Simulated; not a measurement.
**C on Nb(110): change of the work function**

Aim: the work function of Nb(110) at several coverages of C (hollow site), and the dipole that each adsorbate carries.

Program: an electronic-structure code. Level of theory: plane-wave DFT, PBE, built-in PAW. Results are calculated unless marked as measured.

### Step 1. The structure

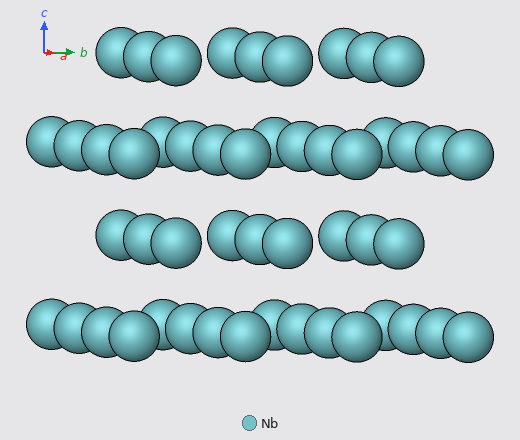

Start, viewed from the side, with the c axis up; niobium teal. 3×3×1 cells are drawn. Some periodic images of atoms are drawn too.

The cell holds 4 atoms: 4 Nb. Its edges and angles: a = 2.858 Å, b = 2.858 Å, c = 25.000 Å, α = 90.0°, β = 90.0°, γ = 70.5°. Vacuum lies along c.

### Step 2. The clean slab

The bare slab comes first, as the zero from which every change is counted. The two lowest layers are held at bulk places and the upper ones relax. The dipole correction removes the false field that a one-sided slab makes across the periodic vacuum, so each face gets a flat vacuum level of its own.

input.yaml reads:

```yaml
crystal:
  lattice:
    - [2.3334523779, -1.65, 0.0]
    - [2.3334523779, 1.65, 0.0]
    - [0.0, 0.0, 25.0003571337]
  atoms:
    - { symbol: Nb, position: [0.0, 0.0, 0.3599948573] }
    - { symbol: Nb, position: [0.5, 0.5, 0.4533316191] }
    - { symbol: Nb, position: [0.0, 0.0, 0.5466683809] }
    - { symbol: Nb, position: [0.5, 0.5, 0.6400051427] }
kpoints:
  mp_grid: { grid: [12, 12, 1] }
hamiltonian:
  xc: pbe
scf:
  occupations: { method: fermi_dirac, width: 0.1 }
  convergence: { dr2_threshold: 1.0e-08 }
efield:
  axis: 3
  dipole_correction: true
  ramp_position: 0.97
  ramp_width: 0.06
relax:
  f_tol: 0.02
  max_steps: 60
  constraints: [{ sites: [0, 1] }]
output:
  write_potential: true
  write_density: true
  volumetric_format: npy
```

Command:

```
$ dft run input.yaml --threads 4 --pin off --max-ram 16384MiB --backend cpu --events-out ev --progress --plain --runs-dir out
```

Numbers of over 12 decimals in the logs are rounded to 6 here.

Output:

```text
Engine: dft, aarch64-unknown-linux-gnu
Pseudopotentials: kind: paw
Pseudopotential: Nb, paw, valence charge 13, recommended cutoff 420 eV (normal), Nb.paw
Functional definition: PBE
  parameter kappa = 0.804
  parameter beta = 0.066725
  exchange = pbe_x(kappa = kappa, mu = beta*pi^2/3)
  correlation = pbe_c(beta = beta)
Crystal: 4 atoms, lattice volume = 192.513 Å³
Basis set: ecut = 420 eV, 3769 PW (Γ), exchange–correlation on 40×40×360 points (8 copies of the dense FFT grid, shifted against one another)
Bands: 32, of which v1, the nominal top of the filled ones, is band 26 counted from 1 (25 counted from 0)
Symmetry: 4 space group operations
k-points: 43 of 144
Non-local potential: Nb, projectors of the file, l = 0: 3, l = 1: 2, l = 2: 2, l = 3: 1
PAW form: soft (Blöchl's): semilocal exchange-correlation on the pseudo side does not see the compensation charge
PAW one-centre angular grid: Nb, 590 points (default); XC on 64 Gauss nodes
Initial density: superposition of atomic densities (neutral atoms: chi_scale 0, normalization atom), corrected by the library's trained network
Initial wavefunctions: pseudopotential atomic-orbital guess
Functional: x = pbe(κ = 0.804, μ = 0.219515), c = pbe(β = 0.066725)
SCF iter   1: F=—  HF=-18207.315250 eV  |F-HF|=—  |Δ(HF+E_count)|=         —  Δρ=9.75e-3  dr2=3.31e0  ethr=1.77e-3  p=0.000 e·Å  D=2.85e-14 V/Å  ΔV_dip=-0.00 eV  dr2_dipole=3.46e-7  V_vac-E_F(+/−)=4.87/4.87 eV  ⟨swp⟩=7.8  Hψ=6620  notcnv=0
efield: sawtooth ramp at fractional position 0.9700 (set: `efield.ramp_position`, or a place that a band, a saddle search or an elastic batch's reference lends), width 0.0600; the density the first Hamiltonian is built on has a dipole p = 0.000 e·Å; the dipole correction subtracts the counter field D = 2.85e-14 V/Å, which shifts the + side's vacuum level by -0.00 eV against the − side's; the planar-averaged density in the ramp window peaks in size at 3.8e-6 e/Å³
preconditioner: auto → LDOS  [metal: Δε(μ)=0.022 eV  Ē_g=3.353 eV  σ=0.100 eV  W_gap=0.06  n_scr=16 (ndim 8)  ℏωp=12.0 eV  f_vac=0.550  D(μ)=4.82/eV (n_scr^D=16)  β→1.0]
SCF iter   2: F=—  HF=-18207.212039 eV  |F-HF|=—  |Δ(HF+E_count)|=   1.03e-1  Δρ=3.07e-3  dr2=1.93e-1  ethr=1.77e-3  p=-0.000 e·Å  D=-8.90e-6 V/Å  ΔV_dip=0.00 eV  dr2_dipole=7.29e-7  V_vac-E_F(+/−)=4.49/4.49 eV  ⟨swp⟩=2.1  Hψ=1844  notcnv=0
SCF iter   3: F=—  HF=-18207.208754 eV  |F-HF|=—  |Δ(HF+E_count)|=   3.28e-3  Δρ=5.93e-4  dr2=5.77e-3  ethr=3.70e-4  p=-0.000 e·Å  D=-3.40e-6 V/Å  ΔV_dip=0.00 eV  dr2_dipole=4.10e-8  V_vac-E_F(+/−)=4.55/4.55 eV  ⟨swp⟩=1.2  Hψ=1387  notcnv=0
SCF iter   4: F=—  HF=-18207.208629 eV  |F-HF|=—  |Δ(HF+E_count)|=   1.26e-4  Δρ=1.54e-4  dr2=7.62e-5  ethr=1.11e-5  p=0.000 e·Å  D=1.34e-7 V/Å  ΔV_dip=-0.00 eV  dr2_dipole=3.51e-10  V_vac-E_F(+/−)=4.53/4.53 eV  ⟨swp⟩=2.0  Hψ=1725  notcnv=0
SCF iter   5: F=—  HF=-18207.208643 eV  |F-HF|=—  |Δ(HF+E_count)|=   1.47e-5  Δρ=3.90e-5  dr2=6.01e-6  ethr=1.46e-7  p=0.000 e·Å  D=1.81e-7 V/Å  ΔV_dip=-0.00 eV  dr2_dipole=6.51e-11  V_vac-E_F(+/−)=4.53/4.53 eV  ⟨swp⟩=2.6  Hψ=2386  notcnv=0
SCF iter   6: F=—  HF=-18207.208496 eV  |F-HF|=—  |Δ(HF+E_count)|=   1.47e-4  Δρ=1.47e-5  dr2=2.08e-6  ethr=1.16e-8  p=-0.000 e·Å  D=-1.62e-7 V/Å  ΔV_dip=0.00 eV  dr2_dipole=6.95e-12  V_vac-E_F(+/−)=4.53/4.53 eV  ⟨swp⟩=3.0  Hψ=2770  notcnv=0
SCF iter   7: F=—  HF=-18207.208496 eV  |F-HF|=—  |Δ(HF+E_count)|=   1.30e-7  Δρ=4.32e-6  dr2=5.36e-8  ethr=4.00e-9  p=-0.000 e·Å  D=-7.89e-8 V/Å  ΔV_dip=0.00 eV  dr2_dipole=7.06e-14  V_vac-E_F(+/−)=4.53/4.53 eV  ⟨swp⟩=2.1  Hψ=1842  notcnv=0
SCF iter   8: F=-18207.208496 eV  HF=-18207.208496 eV  |F-HF|=1.09e-8  |Δ(HF+E_count)|=   6.18e-8  Δρ=1.14e-6  dr2=3.94e-9  ethr=1.92e-11  p=-0.000 e·Å  D=-4.82e-8 V/Å  ΔV_dip=0.00 eV  dr2_dipole=6.75e-14  V_vac-E_F(+/−)=4.53/4.53 eV  ⟨swp⟩=10.7  Hψ=10041  notcnv=0
SCF 1 converged in 8 iterations: F = -18207.208496 eV  dr2 = 3.94e-9
  greatest PAW one-centre occupation: 0.998 electrons in one spin orbital (limit 2), on the Nb atom at site 1 (counted from 0), in its partial waves of l = 0
relax step   1: F+E_penalty+E_count = -18207.20849629 eV  Δ(F+E_penalty+E_count) = +0.000e0 eV  max|allowed force component| = 3.894e-1 eV/Å  Δτ_max = 0.0000 Å  (8 SCF iters, accepted)
Initial density: handed on by an earlier stage of this run
Initial wavefunctions: those handed on with the density
iter 1 solved again at ethr=8.91e-4 eV; its pass at ethr=3.10e-3 eV (dr2=4.63e-1 eV) is discarded
SCF iter   1: F=—  HF=-18207.238086 eV  |F-HF|=—  |Δ(HF+E_count)|=         —  Δρ=7.19e-3  dr2=5.38e-1  ethr=8.91e-4  p=0.000 e·Å  D=2.41e-7 V/Å  ΔV_dip=-0.00 eV  dr2_dipole=3.75e-2  V_vac-E_F(+/−)=4.55/4.55 eV  ⟨swp⟩=1.5  Hψ=5041  notcnv=0
efield: sawtooth ramp at fractional position 0.9700 (set: `efield.ramp_position`, or a place that a band, a saddle search or an elastic batch's reference lends), width 0.0600; the density the first Hamiltonian is built on has a dipole p = 0.000 e·Å; the dipole correction subtracts the counter field D = 2.41e-7 V/Å, which shifts the + side's vacuum level by -0.00 eV against the − side's; the planar-averaged density in the ramp window peaks in size at 1.7e-6 e/Å³
eigensolver tolerance schedule calibrated: the retry pair's looser diagonalisation under-reported the residual by θ = 0.14 (0.26/decade); ethr = c·dr2/N_el runs at the constant in force after the calibration composes with the one it found (an armed cap, an earlier calibration), c = 1.5e-2
preconditioner: auto → LDOS  [metal: Δε(μ)=0.018 eV  Ē_g=3.370 eV  σ=0.100 eV  W_gap=0.04  n_scr=16 (ndim 8)  ℏωp=12.0 eV  f_vac=0.554  D(μ)=5.21/eV (n_scr^D=16)  β→1.0]
SCF iter   2: F=—  HF=-18207.209043 eV  |F-HF|=—  |Δ(HF+E_count)|=   2.90e-2  Δρ=3.22e-3  dr2=5.71e-2  ethr=1.58e-4  p=0.007 e·Å  D=6.44e-3 V/Å  ΔV_dip=-0.16 eV  dr2_dipole=5.95e-4  V_vac-E_F(+/−)=4.37/4.53 eV  ⟨swp⟩=3.3  Hψ=2989  notcnv=0
SCF iter   3: F=—  HF=-18207.204924 eV  |F-HF|=—  |Δ(HF+E_count)|=   4.12e-3  Δρ=1.43e-3  dr2=1.52e-2  ethr=1.68e-5  p=0.003 e·Å  D=2.81e-3 V/Å  ΔV_dip=-0.07 eV  dr2_dipole=7.68e-6  V_vac-E_F(+/−)=4.46/4.54 eV  ⟨swp⟩=3.1  Hψ=2994  notcnv=0
SCF iter   4: F=—  HF=-18207.202553 eV  |F-HF|=—  |Δ(HF+E_count)|=   2.37e-3  Δρ=3.42e-4  dr2=7.98e-4  ethr=4.45e-6  p=0.004 e·Å  D=3.39e-3 V/Å  ΔV_dip=-0.08 eV  dr2_dipole=2.67e-7  V_vac-E_F(+/−)=4.44/4.53 eV  ⟨swp⟩=2.6  Hψ=2412  notcnv=0
SCF iter   5: F=—  HF=-18207.202529 eV  |F-HF|=—  |Δ(HF+E_count)|=   2.35e-5  Δρ=9.09e-5  dr2=2.93e-5  ethr=2.34e-7  p=0.004 e·Å  D=3.58e-3 V/Å  ΔV_dip=-0.09 eV  dr2_dipole=4.90e-7  V_vac-E_F(+/−)=4.44/4.53 eV  ⟨swp⟩=3.2  Hψ=2733  notcnv=0
SCF iter   6: F=—  HF=-18207.202389 eV  |F-HF|=—  |Δ(HF+E_count)|=   1.40e-4  Δρ=2.49e-5  dr2=4.44e-6  ethr=8.60e-9  p=0.004 e·Å  D=3.50e-3 V/Å  ΔV_dip=-0.09 eV  dr2_dipole=1.74e-6  V_vac-E_F(+/−)=4.44/4.53 eV  ⟨swp⟩=3.0  Hψ=2702  notcnv=0
SCF iter   7: F=—  HF=-18207.202390 eV  |F-HF|=—  |Δ(HF+E_count)|=   4.75e-7  Δρ=7.49e-6  dr2=1.67e-7  ethr=1.30e-9  p=0.004 e·Å  D=3.50e-3 V/Å  ΔV_dip=-0.09 eV  dr2_dipole=3.59e-9  V_vac-E_F(+/−)=4.44/4.53 eV  ⟨swp⟩=2.7  Hψ=2651  notcnv=0
SCF iter   8: F=-18207.202390 eV  HF=-18207.202390 eV  |F-HF|=1.21e-8  |Δ(HF+E_count)|=   1.49e-7  Δρ=1.97e-6  dr2=9.33e-9  ethr=2.94e-12  p=0.004 e·Å  D=3.48e-3 V/Å  ΔV_dip=-0.09 eV  dr2_dipole=2.89e-9  V_vac-E_F(+/−)=4.44/4.53 eV  ⟨swp⟩=8.0  Hψ=10634  notcnv=0
SCF 2 converged in 8 iterations: F = -18207.202390 eV  dr2 = 9.33e-9
  greatest PAW one-centre occupation: 0.998 electrons in one spin orbital (limit 2), on the Nb atom at site 2 (counted from 0), in its partial waves of l = 0
relax step   2: F+E_penalty+E_count = -18207.20238996 eV  Δ(F+E_penalty+E_count) = +6.106e-3 eV  max|allowed force component| = 5.460e-1 eV/Å  Δτ_max = 0.1121 Å  (8 SCF iters, rejected (line search))
SCF iter   1: F=—  HF=-18207.232312 eV  |F-HF|=—  |Δ(HF+E_count)|=         —  Δρ=3.81e-3  dr2=1.71e-1  ethr=2.81e-3  p=0.004 e·Å  D=3.48e-3 V/Å  ΔV_dip=-0.09 eV  dr2_dipole=1.74e-2  V_vac-E_F(+/−)=4.43/4.51 eV  ⟨swp⟩=3.3  Hψ=2664  notcnv=0
efield: sawtooth ramp at fractional position 0.9700 (set: `efield.ramp_position`, or a place that a band, a saddle search or an elastic batch's reference lends), width 0.0600; the density the first Hamiltonian is built on has a dipole p = 0.004 e·Å; the dipole correction subtracts the counter field D = 3.48e-3 V/Å, which shifts the + side's vacuum level by -0.09 eV against the − side's; the planar-averaged density in the ramp window peaks in size at 6.3e-7 e/Å³
preconditioner: auto → LDOS  [metal: Δε(μ)=0.008 eV  Ē_g=3.319 eV  σ=0.100 eV  W_gap=0.02  n_scr=16 (ndim 8)  ℏωp=12.0 eV  f_vac=0.550  D(μ)=5.23/eV (n_scr^D=16)  β→1.0]
SCF iter   2: F=—  HF=-18207.224856 eV  |F-HF|=—  |Δ(HF+E_count)|=   7.46e-3  Δρ=1.60e-3  dr2=1.23e-2  ethr=3.28e-4  p=0.001 e·Å  D=6.92e-4 V/Å  ΔV_dip=-0.02 eV  dr2_dipole=1.65e-4  V_vac-E_F(+/−)=4.51/4.53 eV  ⟨swp⟩=2.0  Hψ=2164  notcnv=0
SCF iter   3: F=—  HF=-18207.224244 eV  |F-HF|=—  |Δ(HF+E_count)|=   6.13e-4  Δρ=7.77e-4  dr2=4.90e-3  ethr=2.36e-5  p=0.002 e·Å  D=2.17e-3 V/Å  ΔV_dip=-0.05 eV  dr2_dipole=2.59e-4  V_vac-E_F(+/−)=4.47/4.53 eV  ⟨swp⟩=3.0  Hψ=2617  notcnv=0
SCF iter   4: F=—  HF=-18207.223479 eV  |F-HF|=—  |Δ(HF+E_count)|=   7.65e-4  Δρ=1.96e-4  dr2=2.48e-4  ethr=9.42e-6  p=0.002 e·Å  D=1.60e-3 V/Å  ΔV_dip=-0.04 eV  dr2_dipole=3.10e-5  V_vac-E_F(+/−)=4.49/4.53 eV  ⟨swp⟩=2.2  Hψ=1964  notcnv=0
SCF iter   5: F=—  HF=-18207.223472 eV  |F-HF|=—  |Δ(HF+E_count)|=   6.98e-6  Δρ=5.31e-5  dr2=1.59e-5  ethr=4.77e-7  p=0.001 e·Å  D=1.41e-3 V/Å  ΔV_dip=-0.04 eV  dr2_dipole=1.61e-7  V_vac-E_F(+/−)=4.49/4.53 eV  ⟨swp⟩=2.1  Hψ=1981  notcnv=0
SCF iter   6: F=—  HF=-18207.223476 eV  |F-HF|=—  |Δ(HF+E_count)|=   4.05e-6  Δρ=1.30e-5  dr2=6.58e-7  ethr=3.06e-8  p=0.002 e·Å  D=1.41e-3 V/Å  ΔV_dip=-0.04 eV  dr2_dipole=8.08e-8  V_vac-E_F(+/−)=4.49/4.53 eV  ⟨swp⟩=2.4  Hψ=2238  notcnv=0
SCF iter   7: F=—  HF=-18207.223328 eV  |F-HF|=—  |Δ(HF+E_count)|=   1.48e-4  Δρ=4.71e-6  dr2=9.91e-8  ethr=1.27e-9  p=0.001 e·Å  D=1.40e-3 V/Å  ΔV_dip=-0.04 eV  dr2_dipole=1.72e-8  V_vac-E_F(+/−)=4.49/4.53 eV  ⟨swp⟩=3.0  Hψ=2706  notcnv=0
SCF iter   8: F=-18207.223328 eV  HF=-18207.223328 eV  |F-HF|=7.40e-9  |Δ(HF+E_count)|=   5.84e-8  Δρ=1.53e-6  dr2=8.89e-9  ethr=1.92e-11  p=0.001 e·Å  D=1.41e-3 V/Å  ΔV_dip=-0.04 eV  dr2_dipole=7.79e-10  V_vac-E_F(+/−)=4.49/4.53 eV  ⟨swp⟩=8.6  Hψ=10247  notcnv=0
SCF 3 converged in 8 iterations: F = -18207.223328 eV  dr2 = 8.89e-9
relax step   3: F+E_penalty+E_count = -18207.22332794 eV  Δ(F+E_penalty+E_count) = -1.483e-2 eV  max|allowed force component| = 4.453e-3 eV/Å  Δτ_max = 0.0537 Å  (8 SCF iters, accepted)
NSCF: frozen V_eff on 43 k-points
the search or the solves at the SCF's close seem to have found levels that the self-consistency loop had missed (the run counts 1). By its estimate they hold under 1e-12 electrons; where the run keeps them, the occupations were computed again with them
WARN: The output density's exchange-correlation potential varies sharply where the density is thin. Do not read a vacuum level from v_tot or v_xc, or from such a field of the output density. On a cell that repeats whose density bears no net charge and no dipole along the vacuum's axis use v_es (v_loc + v_h of the components); under efield.dipole_correction with no amplitude use v_es + v_field, which holds any externa [...]
SCF converged after 8 iterations
Free energy (F): -18207.223328 eV
Harris-Foulkes:  -18207.223328 eV  (|F-HF|=7.40e-9)
Internal energy: -18207.049194 eV  (E = F + TS)
E sigma→0 (E₀):  -18207.136261 eV
Entropy (-TS):   -0.174134 eV (-43.533 meV/atom)
Fermi energy:    4.006922 eV
Dipole field:    D = 0.001448 V/Å  (p = 0.001540 e·Å, saw-weighted, corrected)
Work function:   Φ+ = 4.4924 eV   Φ− = 4.5286 eV
Levels:          The Fermi level and band energies are counted from a zero that moves with the ramp; work functions are not
--- Per-component energies (eV) ---
  E_band       = -991.310328
  E_kinetic    = 1574.965990
  E_local      = -56308.310229  (includes V_loc(G=0)·N_el)
  E_nonlocal   = 481.684187
  E_hartree    = 27269.689687
  E_xc         = -699.311284
  E_vxc        = -847.940007  (∫ρ·V_xc dr)
  E_paw        = -12294.007992  (= ΣΔE_a)
  E_vpaw       = -431.089472  (= ΣTr[D̂ρ^β])
  E_aug_tail   = 0.000027  (compensation charges beyond the density's cutoff)
  E_efield     = 0.000001  (sawtooth field / dipole correction)
  E_vefield    = 0.000464  (∫n·V_field dr)
  E_ewald      = 21768.240419
  E_smearing   = -0.174134  (= −TS)
  E_closure    = -0.000000  (closes the sum)
  Σ components = -18207.223328   (vs F -18207.223328, Δ=0.00e0)
--- Forces (eV/Å), atoms counted from 1 ---
  atom   1  Nb     0.00000000     0.00000000     0.34062080
  atom   2  Nb     0.00000000     0.00000000    -0.33312820
  atom   3  Nb     0.00000000     0.00000000    -0.00306116
  atom   4  Nb     0.00000000     0.00000000    -0.00445260
  max |Σ_I F_I| component: 2.12e-5 eV/Å
--- Band table (eV; the first three rows and the last of 43) ---
  k-point 0: bands = [... 22 lower, 3.4466, 3.5123, 3.6764, 4.0611, 4.1727, 4.6389, 4.6520, 5.6784, ... 2 higher]
  k-point 1: bands = [... 22 lower, 3.4048, 3.4548, 3.6401, 4.0028, 4.2565, 4.3791, 4.7400, 5.2644, ... 2 higher]
  k-point 2: bands = [... 22 lower, 3.1785, 3.3530, 3.5747, 3.7357, 3.8698, 4.4583, 4.7888, 5.0334, ... 2 higher]
  k-point 42: bands = [... 22 lower, 2.6735, 3.3174, 3.8761, 5.5518, 5.7661, 6.0386, 6.2753, 6.6835, ... 2 higher]
--- Relaxed structure (3 steps of the walk, 2 accepted, 0 SCFs on fresh bases) ---
  F+E_penalty+E_count = -18207.22332794 eV   max|allowed force component| = 4.453e-3 eV/Å
  atoms:
    - { symbol: Nb, position: [0.0, 0.0, 0.359995] }
    - { symbol: Nb, position: [0.5, 0.5, 0.4533316191] }
    - { symbol: Nb, position: [0.0, 0.0, 0.547835] }
    - { symbol: Nb, position: [0.5, 0.5, 0.637856] }
```

Elapsed: 19 s, on 4 threads of Arm Neoverse V1, shared host; peak memory 0.56 GiB; 73 s of CPU time.

Step by step:

```
step  energy less that of the first step (eV)  largest force component (eV/Å)
   1                                   0.0000                          0.3894
   2                                   0.0061                          0.5460
   3                                  -0.0148                          0.0045
```

Relaxation step 2 was tried and not accepted.

Forces are held to the 4 operations that the run works with; a distortion that breaks them can't arise in this run.

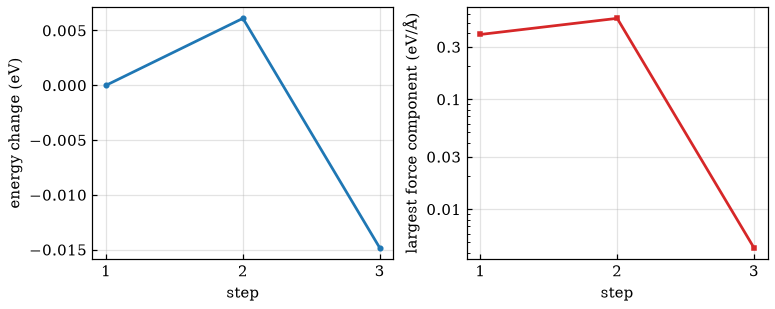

Energy and largest force along the relaxation.

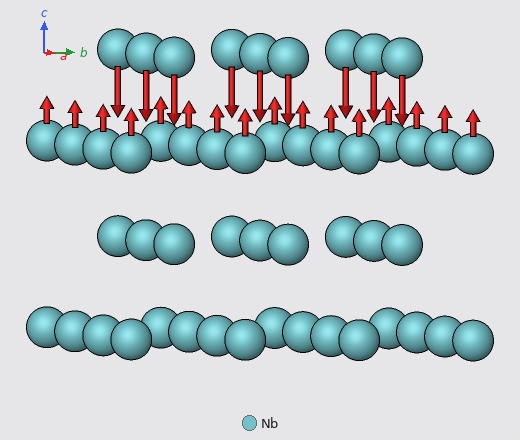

Displacements in the relaxation, exaggerated; the longest in the cell stands for 0.05 Å. 3×3×1 cells are drawn. Some periodic images of atoms are drawn too.

The atoms that moved most (Å):

```
atom     dx     dy      dz  length
 Nb4  0.000  0.000  -0.054   0.054
 Nb3  0.000  0.000   0.029   0.029
```

The relaxed structure:

```cif
data_structure
_symmetry_space_group_name_H-M 'P 1'
_symmetry_Int_Tables_number 1
_cell_length_a 2.8579
_cell_length_b 2.8579
_cell_length_c 25.0004
_cell_angle_alpha 90.000
_cell_angle_beta 90.000
_cell_angle_gamma 70.529
_cell_volume 192.51
loop_
_atom_site_label
_atom_site_type_symbol
_atom_site_fract_x
_atom_site_fract_y
_atom_site_fract_z
_atom_site_occupancy
Nb1 Nb 0.00000 0.00000 0.35999 1
Nb2 Nb 0.50000 0.50000 0.45333 1
Nb3 Nb 0.00000 0.00000 0.54784 1
Nb4 Nb 0.50000 0.50000 0.63786 1
```

This step gave:

- energy at zero smearing: -18207.1363 eV
- work function, upper face: 4.492 eV
- work function, lower face: 4.529 eV
- dipole along the normal: 0.001540 e·Å
- step between the vacuum levels: -0.03620 eV

Running mean over 2.333 Å of the planar mean; the ramp of the sawtooth is left out. The electron's electrostatic potential energy less the Fermi level by z:

```
z (Å)  electron's electrostatic potential energy less the Fermi level (eV)
    4                                                                 4.53
    5                                                                 4.51
    6                                                                 4.34
    7                                                                 2.78
    8                                                                -5.88
    9                                                                -11.0
   10                                                                -11.0
   11                                                                -10.9
   12                                                                -10.8
   13                                                                -10.7
   14                                                                -11.2
   15                                                                -11.8
   16                                                                -11.1
   17                                                                -5.33
   18                                                                 2.95
   19                                                                 4.33
   20                                                                 4.48
   21                                                                 4.49
```

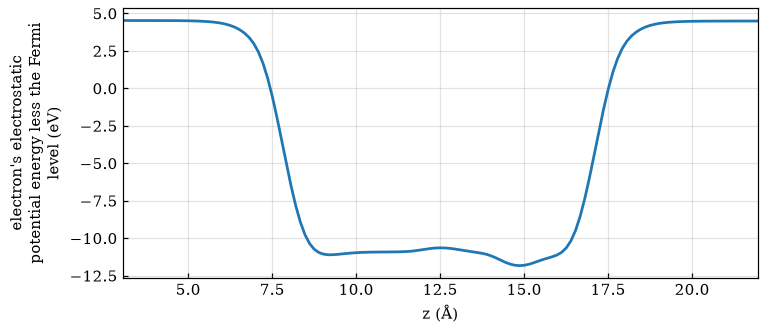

Electron's electrostatic potential energy less the Fermi level, plotted against z.

The relaxation took 3 steps and lowered the energy by 0.015 eV; the largest force on the free atoms ends at 0.0045 eV/Å.

The work function of the upper face is 4.49 eV.

(Continued in part 2 of 4.)

[Logs are printed without paths, hosts, clocks, repeated set-up lines and the standing remarks that a program may print on its own settings, such as how far it seeks lower states.]

[Hosts, paths, dates, database ids (printed as entryN), source tags and the programs' standing remarks are cut or masked in the printed files.]

[Maps of the electrostatic potential energy from the program leave out the sawtooth potential of an applied field or a dipole correction, so their vacuum need not be flat; planar profiles and work functions include it.]
